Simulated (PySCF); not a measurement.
# C5H8O2S: vibronic structure

Wanted: vibronic structure for C5H8O2S (`COCC(=C=O)SC`).

Programs: PySCF 2.14.0, with routines of our own; each step states its level. All values are computed. Atoms count from 0.

## Step 1: The system as given

16 atoms, charge 0, multiplicity 1; geometry from: GFN2-xTB.

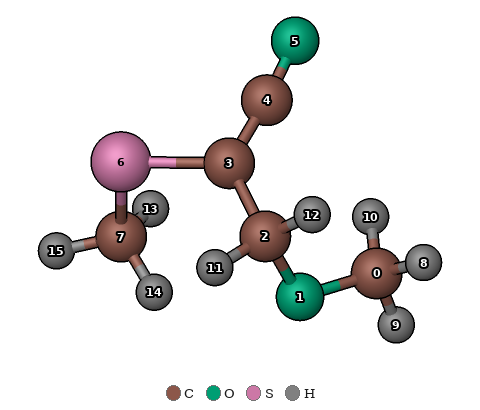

The starting geometry (carbon brown, oxygen teal, sulfur pink, hydrogen grey).

## Step 2: Vibronic structure: TDDFT B3LYP/def2-SVP

What the job is given:

```
{"job": {"kind": "vib", "xc": "B3LYP", "basis": "def2-SVP", "tda": false}, "charge": 0, "multiplicity": 1}
C     -2.103744    -0.205735    -0.096996
O     -0.925050    -0.399352    -0.835672
C     -0.091920     0.736598    -0.890337
C      0.635453     0.994694     0.400285
C      0.198675     1.529395     1.499352
O     -0.098585     2.022781     2.510064
S      2.284054     0.343294     0.651761
C      1.889583    -1.416241     0.924133
H     -2.717954     0.589903    -0.536369
H     -2.647082    -1.147636    -0.130340
H     -1.886158     0.055103     0.946288
H      0.648022     0.526258    -1.665338
H     -0.676989     1.624247    -1.173822
H      1.431065    -1.536658     1.901022
H      1.222120    -1.753506     0.137489
H      2.830911    -1.954200     0.882036
```

Method: TDDFT B3LYP/def2-SVP vertical-gradient vibronic structure (displaced harmonic oscillators, Condon), gas phase.

Command:

```
> OMP_NUM_THREADS=1 python excited_run.py task.json out
```

This one command runs all jobs of the session in turn.

What it wrote:

```text
final grid: 62352 points
cycle   1  E = -743.4171142820  dE =  1.104e+00  |g| = 8.654e-01  |ddm| = 4.438e+00
cycle   2  E = -742.9332768707  dE =  4.838e-01  |g| = 1.812e+00  |ddm| = 2.883e+00
cycle   3  E = -743.5427847383  dE = -6.095e-01  |g| = 2.983e-01  |ddm| = 2.108e+00
cycle   4  E = -743.5612753926  dE = -1.849e-02  |g| = 1.132e-01  |ddm| = 4.359e-01
cycle   5  E = -743.5640332542  dE = -2.758e-03  |g| = 2.067e-02  |ddm| = 1.457e-01
cycle   6  E = -743.5641333421  dE = -1.001e-04  |g| = 6.581e-03  |ddm| = 3.463e-02
cycle   7  E = -743.5641432487  dE = -9.907e-06  |g| = 1.536e-03  |ddm| = 9.443e-03
cycle   8  E = -743.5641438213  dE = -5.727e-07  |g| = 4.797e-04  |ddm| = 2.745e-03
cycle   9  E = -743.5641438671  dE = -4.574e-08  |g| = 1.679e-04  |ddm| = 6.682e-04
cycle  10  E = -743.5641438736  dE = -6.487e-09  |g| = 4.740e-05  |ddm| = 2.970e-04
cycle  11  E = -743.5641438742  dE = -6.048e-10  |g| = 1.476e-05  |ddm| = 8.182e-05
converged SCF energy = -743.5641438742

Singlet excitations (eV, f): 3.707 (0.0048)  4.229 (0.0206)  5.423 (0.0079)  5.996 (0.0032)  6.665 (0.0324)  6.747 (0.0247)

State S1  3.7068 eV  f = 0.00484  H->L 0.57, H-1->L 0.41
  relaxed dipole 2.089 D, largest gradient of the excitation energy 0.0648 Eh/bohr
  mode    cm-1        S   lambda/meV  Raman
    2     58.4  128.2738     929.1   0.285
   13    530.3    5.4546     358.6   1.000
   10    394.7    1.0278      50.3   0.104
    8    248.3    1.5574      47.9   0.063
    7    191.5    1.4239      33.8   0.034
   16    902.6    0.2503      28.0   0.133
   27   1384.0    0.1428      24.5   0.178
    5    123.3    1.4867      22.7   0.015
    9    266.7    0.5284      17.5   0.024
   19    961.6    0.0882      10.5   0.053
   18    947.4    0.0663       7.8   0.039
   34   2251.5    0.0229       6.4   0.076
  reorganisation energy 1.5574 eV, total S 140.820, 0-0 2.1494 eV

State S5  6.6646 eV  f = 0.03236  H-3->L 0.68, H-1->L+1 0.17, H-4->L 0.11
  relaxed dipole 3.820 D, largest gradient of the excitation energy 0.0674 Eh/bohr
  mode    cm-1        S   lambda/meV  Raman
   13    530.3    3.7792     248.5   1.000
    5    123.3    9.4103     143.9   0.135
    8    248.3    1.8779      57.8   0.109
   10    394.7    1.0516      51.5   0.154
    9    266.7    1.4984      49.5   0.100
    6    144.2    2.7359      48.9   0.054
   11    431.8    0.7003      37.5   0.123
   27   1384.0    0.1442      24.7   0.260
   23   1147.4    0.1409      20.0   0.175
   34   2251.5    0.0713      19.9   0.340
   18    947.4    0.1675      19.7   0.142
   16    902.6    0.1314      14.7   0.101
  reorganisation energy 0.8212 eV, total S 23.214, 0-0 5.8435 eV

State S6  6.7475 eV  f = 0.02472  H-1->L+1 0.39, H-3->L 0.22, H->L+3 0.16
  relaxed dipole 4.688 D, largest gradient of the excitation energy 0.0482 Eh/bohr
  mode    cm-1        S   lambda/meV  Raman
   13    530.3    1.2349      81.2   0.502
   27   1384.0    0.3614      62.0   1.000
   10    394.7    0.9576      46.9   0.216
   15    710.2    0.4037      35.6   0.294
    9    266.7    0.7921      26.2   0.081
   11    431.8    0.4847      26.0   0.131
   25   1305.9    0.1364      22.1   0.336
   16    902.6    0.1971      22.1   0.232
    3     98.6    1.0457      12.8   0.015
    6    144.2    0.7071      12.6   0.021
   12    504.0    0.1645      10.3   0.060
   21   1097.4    0.0697       9.5   0.121
  reorganisation energy 0.4330 eV, total S 8.796, 0-0 6.3145 eV
  absorption maximum 6.696 eV, width 0.486 eV

State T1  3.3046 eV  f = 0.00000  H->L 0.73, H-1->L 0.26
  relaxed dipole 2.264 D, largest gradient of the excitation energy 0.0679 Eh/bohr
  mode    cm-1        S   lambda/meV  Raman
    2     58.4  192.0078    1390.7   0.408
   13    530.3    5.7063     375.2   1.000
   10    394.7    1.2351      60.4   0.120
    8    248.3    1.4622      45.0   0.056
    7    191.5    1.2557      29.8   0.029
   16    902.6    0.2003      22.4   0.102
   27   1384.0    0.1079      18.5   0.129
    9    266.7    0.4113      13.6   0.018
   34   2251.5    0.0477      13.3   0.151
   19    961.6    0.0995      11.9   0.057
    3     98.6    0.7687       9.4   0.005
   18    947.4    0.0783       9.2   0.044
  reorganisation energy 2.0278 eV, total S 204.096, 0-0 1.2767 eV
```

It took 59 s on 1 thread of Arm Neoverse V1, shared host; peak memory 0.88 GiB.

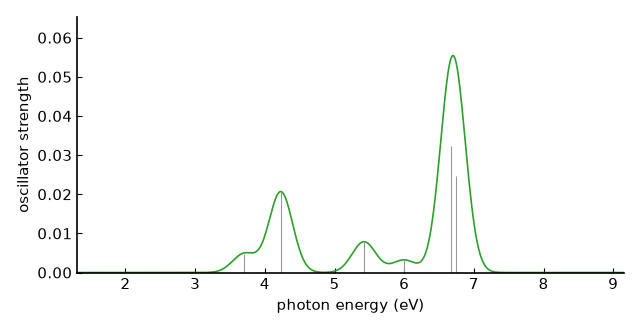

Absorption lines of the singlets. Lines are broadened to a width of 0.40 eV (Gaussian).

Orbitals, density, ELF and potential are computed afterwards from the orbital file.

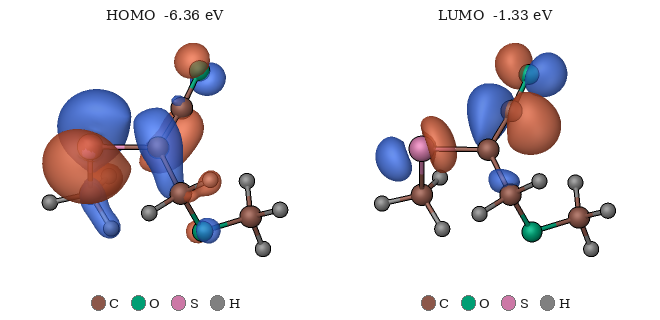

B3LYP/def2-SVP orbitals near the gap, drawn at the value that encloses 70 % of each; the two colours are the two signs.

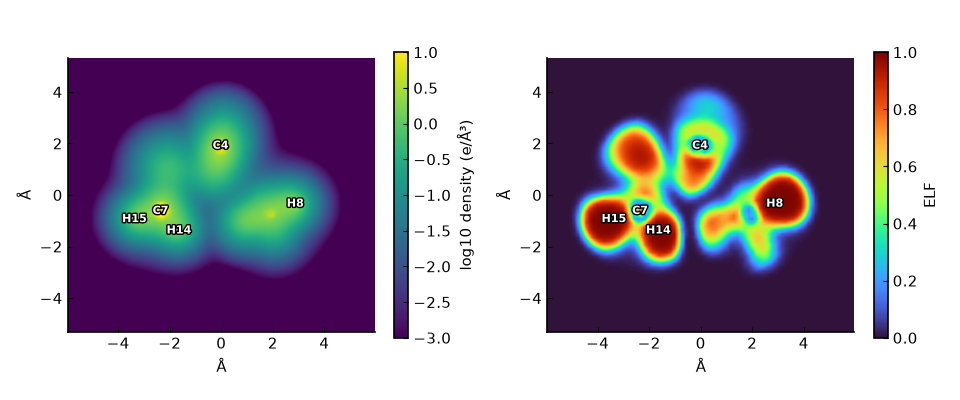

Density (left) and ELF (right) in a plane through or near 5 of the atoms.

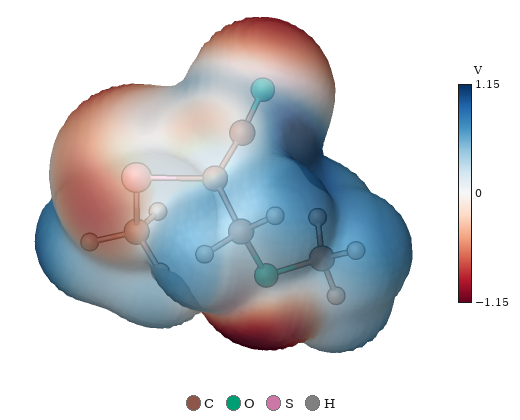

The potential that a unit positive charge feels on the 0.002 e/bohr³ surface, from -1.15 V near O1 to 1.10 V near C4.

## Step 3: Vibronic structure: LDA/cc-pVDZ-PP

The job, as its differences from that of step 2:

```diff
@@ -1,2 +1,2 @@
-{"job": {"kind": "vib", "xc": "B3LYP", "basis": "def2-SVP", "tda": false}, "charge": 0, "multiplicity": 1}
+{"job": {"kind": "vib", "xc": "LDA", "basis": "cc-pVDZ-PP", "tda": false, "temperature": 200, "grid": 2, "scf": {"max_cycle": 69}, "maxiter": 30}, "charge": 0, "multiplicity": 1}
 C     -2.103744    -0.205735    -0.096996
```

Method: LDA/cc-pVDZ-PP.

What it wrote:

```text
KeyError: 'Element c (Z=6) not found in basis cc-pVDZ-PP version 0'
```

Wall time 0.01 s (1 thread of Arm Neoverse V1, shared host).

Why it failed: The basis cc-pVDZ-PP has no functions for an element of the molecule, so the input was refused before any integral. Cure: choose a basis that covers all elements.

## Step 4: Results

| quantity | value |
| --- | --- |
| S1: vertical, reorganisation, 0-0, total S (step 2, TDDFT B3LYP/def2-SVP, modes from GFN2-xTB) | 3.71, 1.56, 2.15 eV; 140.8 |
| S5: vertical, reorganisation, 0-0, total S (step 2, TDDFT B3LYP/def2-SVP, modes from GFN2-xTB) | 6.66, 0.82, 5.84 eV; 23.2 |
| S6: vertical, reorganisation, 0-0, total S (step 2, TDDFT B3LYP/def2-SVP, modes from GFN2-xTB) | 6.75, 0.43, 6.31 eV; 8.8 |
| potential on the surface of density 0.002 e/bohr³, 1st and 99th percentile | -1.15 V and 1.10 V |
| runs | 1 failed, 0 ended on unsound input |

In step 2 the harmonic model is doubtful. Where the total S runs above about 15, the geometry moves far on excitation and the harmonic model is stretched, so its 0-0 value is in doubt. The vibronic model keeps the ground-state modes (from xTB) and shifts them along the gradient alone, so it can miss much of the relaxation that a full optimisation finds. At B3LYP/def2-SVP, counted by nearest atom on the grid, the HOMO lies on S6 58 %; C3 13 %, the LUMO on C4 43 %; O5 24 %.
